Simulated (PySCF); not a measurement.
## Electronic structure of H₂P₂ (phosphanylidenephosphane) in real space

Input file:

```
{"job": {"kind": "nmr", "xc": "PBE0", "basis": "pcSseg-1"}, "charge": 0, "multiplicity": 1}
P     -0.964514    -0.707960    -0.381589
P      0.982801    -0.710207     0.209360
H     -1.253943     0.689763    -0.244594
H      1.151142     0.687080     0.481834
```

Launched as:

```sh
OMP_NUM_THREADS=1 python probes_run.py task.json out
```

Geometry: PBE0-D3(BJ)/def2-SVP.

Computed with PySCF 2.14.0, PBE0/pcSseg-1, SCF density, gas phase, non-relativistic.

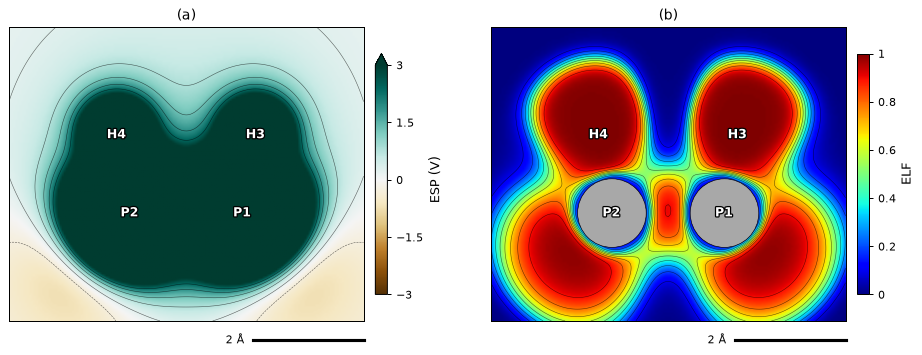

Figure 1. (a) electrostatic potential; (b) ELF on the molecular plane. Grey discs cover the atomic cores in the ELF map.

> Describe what can be read from this map.

- Atoms in the plane: P and H.
- P–P (2.04 Å): the ELF peaks at about 0.90 between the atoms: localised, covalent bonding.
- P–H (1.43 Å): the ELF climbs to about 1 towards the hydrogen, as it does in any bond to H.
- The ELF also peaks beside P2 and P1, away from the bonds: lone-pair regions.
- In this plane, outside the dense part of the molecule, the potential is most negative (−0.7 V) near P1 and P2.

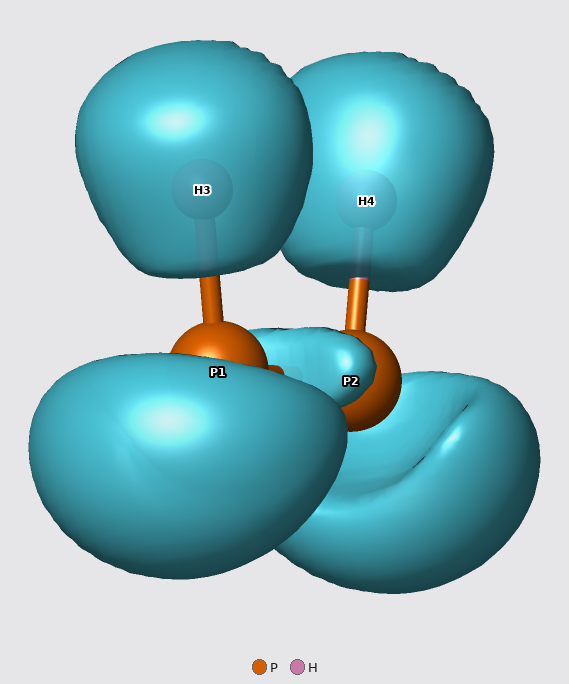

Figure 2. Isosurface of the ELF at 0.85 (cyan), seen at an oblique angle. Core shells and regions of very low density are left out.

> Where are the electrons localised?

The ELF exceeds this value in one region between bonded P–P atoms (shared pairs), two regions around hydrogen nuclei and two lobes on P, pointing away from the bonds (lone pairs).

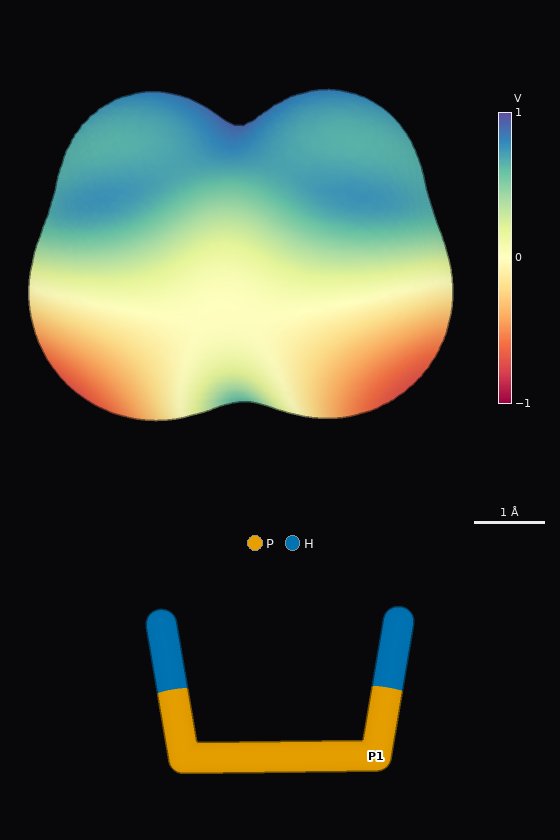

Figure 3. The molecular electrostatic potential painted on the density surface at 0.002 e/bohr³, seen across its widest extent; red is negative and blue positive. The bare structure is drawn below in the same view.

> Where is the surface potential most negative and most positive?

The most negative region (about −0.7 V) lies over P1 and P2, the most positive (about +0.9 V) over H3 and H4.

> What dipole moment does the calculation give?

Its dipole moment is 1.62 D.

The PBE0/pcSseg-1 NMR shielding run behind this (4 atoms in its input) took 4.4 s on one thread of Arm Neoverse N1, with a peak memory of 0.28 GiB. The host was shared with other jobs.
